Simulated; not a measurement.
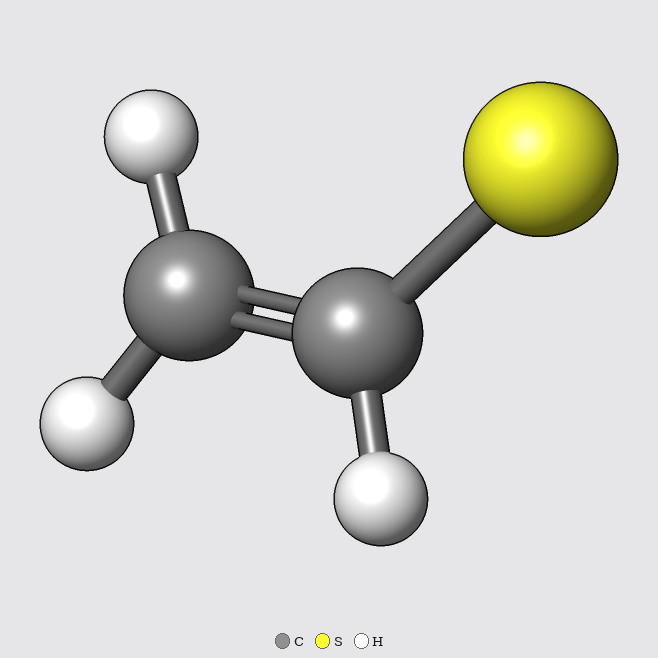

Charge −1, singlet. Computed geometry: PBE0-D4/def2-TZVPD optimisation. No frequency run is at hand to confirm it as a minimum.

Draw it as a skeletal formula.

SMILES: C=C[S-]

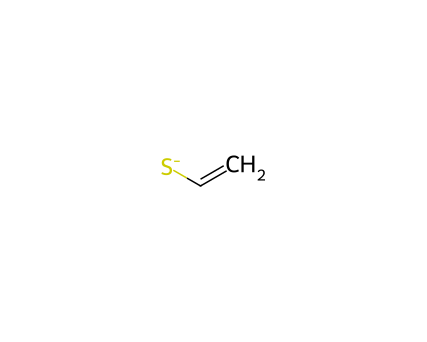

Time and hardware: the PBE0-D4/def2-TZVPD relaxation behind this (6 atoms in its input) took 15 s of wall time on 2 threads of Arm Neoverse V1. The host was shared, and the program was a development build.
